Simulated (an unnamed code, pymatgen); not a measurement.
**ZnMo: how the pattern answers strain component xz (engineering shear)**

Space group P4/nmm (no. 129, origin choice 1), a = 2.6476 Å, c = 8.6186 Å.

| site | atom | x | y | z |
| --- | --- | --- | --- | --- |
| 2c | Mo | 1/2 | 0 | 0.3646 |
| 2c | Zn | 1/2 | 0 | 0.8806 |

A made-up structure: cell and coordinates come from a PBE relaxation of a made-up starting structure.

Simulated with pymatgen: kinematic powder X-ray diffraction, neutral independent atoms without anomalous dispersion, Lorentz-polarisation factor of an unpolarised beam without monochromator; isotropic B of 0.57 Å² (Mo) and 0.74 Å² (Zn).

Radiation: Cu Kα (mean) X-rays, λ = 1.54184 Å; lines of intensity 1 or more. The frame has x along a, y in the ab plane and z along c*. The series: strain component xz (engineering shear), fractional coordinates held.

Lines within 0.002° are merged and each list is scaled to its strongest, cut at its first lines and, in the strained lists, at 1. Unstrained pattern:

```
 2θ (°)   d (Å)      I  hkl
 10.264  8.6186    4.4  001
 31.132  2.8729    2.5  003
 35.469  2.5309    3.2  101
 39.966  2.2559  100.0  102
 41.930  2.1546   20.8  004
 48.634  1.8722   27.3  110
 58.879  1.5685    1.4  113
 64.508  1.4446    1.8  105
 66.119  1.4132   18.6  114
 71.232  1.3238    7.6  200
 75.264  1.2626   11.4  106
 84.942  1.1417   17.8  212
 86.232  1.1279    8.3  204
 91.383  1.0773    1.6  008
104.352  0.9760    1.3  215
110.886  0.9361    3.0  220
111.301  0.9338    4.8  118
115.081  0.9137   10.6  216
117.758  0.9005    1.1  109
```

Strain +0.005: cell a = 2.6476 Å, b = 2.6476 Å, c = 8.6186 Å, α = 90.00°, β = 89.71°, γ = 90.00°; space group P2_1/m.

```csv
2θ (°),I,hkl
10.264,8.9,001
31.132,4.9,003
35.417,1.6,101
35.469,3.2,011
35.520,1.6,1 0 -1
39.873,50.4,102
39.966,100.0,012
40.059,49.6,1 0 -2
41.930,41.6,004
48.634,54.6,110
58.774,1.4,113
58.984,1.4,1 1 -3
64.509,1.8,015
65.989,18.7,114
66.250,18.5,1 1 -4
71.232,15.3,"020, 200"
75.080,5.8,106
75.265,11.4,016
75.450,5.7,1 0 -6
84.823,8.9,212
84.882,8.9,122
85.002,8.9,1 2 -2
85.062,8.9,2 1 -2
85.994,4.2,204
86.233,8.3,024
86.473,4.1,2 0 -4
```

Strain +0.02: cell a = 2.6478 Å, b = 2.6476 Å, c = 8.6190 Å, α = 90.00°, β = 88.85°, γ = 90.00°; space group P2_1/m.

| 2θ (°) | I | hkl |
| --- | --- | --- |
| 10.265 | 8.9 | 001 |
| 31.137 | 4.9 | 003 |
| 35.268 | 1.6 | 101 |
| 35.469 | 3.2 | 011 |
| 35.679 | 1.6 | 1 0 -1 |
| 39.599 | 51.4 | 102 |
| 39.968 | 100.0 | 012 |
| 40.342 | 48.6 | 1 0 -2 |
| 41.936 | 41.6 | 004 |
| 48.638 | 54.6 | 110 |
| 58.466 | 1.5 | 113 |
| 59.302 | 1.4 | 1 1 -3 |
| 64.516 | 1.8 | 015 |
| 65.604 | 19.1 | 114 |
| 66.648 | 18.1 | 1 1 -4 |
| 71.232 | 7.6 | 020 |
| 71.244 | 7.6 | 200 |
| 74.536 | 5.9 | 106 |
| 75.275 | 11.4 | 016 |
| 76.017 | 5.5 | 1 0 -6 |
| 84.475 | 9.1 | 212 |
| 84.706 | 9.0 | 122 |
| 85.185 | 8.8 | 1 2 -2 |
| 85.291 | 4.2 | 204 |
| 85.434 | 8.8 | 2 1 -2 |
| 86.237 | 8.3 | 024 |

At strain +0.02, 102 at 39.966° splits into 39.599° (102), 39.968° (012) and 40.342° (1 0 -2); 110 at 48.634° hardly moves; 004 at 41.930° hardly moves; 114 at 66.119° splits into 65.604° (114) and 66.648° (1 1 -4). The symmetry falls from P4/nmm to P2_1/m. A line shifts by Δ(2θ) = −2 tan θ Δd/d, more at high angle for equal Δd/d.

Q: Which strain, of the same component and sign, gives the pattern below?

| 2θ (°) | I |
| --- | --- |
| 10.264 | 8.9 |
| 31.133 | 4.9 |
| 35.367 | 1.6 |
| 35.469 | 3.2 |
| 35.573 | 1.6 |
| 39.781 | 50.7 |
| 39.966 | 100.0 |
| 40.153 | 49.3 |
| 41.931 | 41.6 |
| 48.635 | 54.6 |
| 58.671 | 1.4 |
| 59.089 | 1.4 |
| 64.510 | 1.8 |
| 65.860 | 18.9 |
| 66.382 | 18.4 |
| 71.232 | 7.6 |
| 71.235 | 7.6 |
| 74.897 | 5.8 |

The line 106 stands at 75.080° for +0.005 and 74.536° for +0.02. Here it is at 74.897°, which interpolates to +0.0100. Strain +0.01; cell a = 2.6477 Å, b = 2.6476 Å, c = 8.6187 Å, α = 90.00°, β = 89.43°, γ = 90.00°.

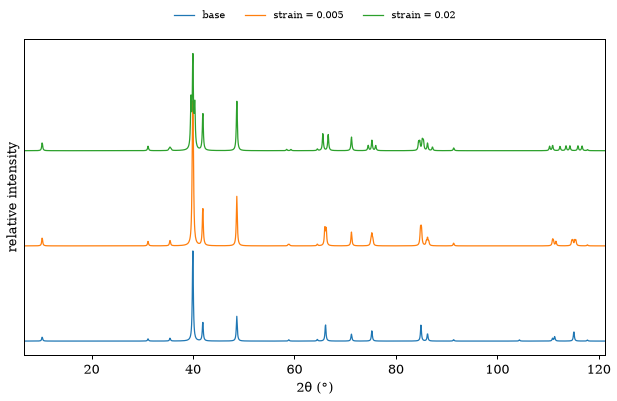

The series, stacked from the base upward.

Measured cost of this study's runs, whether or not they are used above (ZnMo), all on 4 threads of AMD EPYC 7B13 (Zen 3), shared host:

| program | run | level | atoms | k-mesh | cutoff | runs | wall time |
| --- | --- | --- | --- | --- | --- | --- | --- |
| pymatgen | X-ray powder pattern | – | – | – | – | 3 | 1.3 to 1.4 s each |
| unnamed code | cell relaxation | PBE | 4 | 10×10×3 | 420 eV | 1 | 9.7 s |

[Logs are printed without paths, hosts, clocks, repeated set-up lines and the standing remarks that a program may print on its own settings, such as how far it seeks lower states.]

[A formula made up here can match a known compound.]
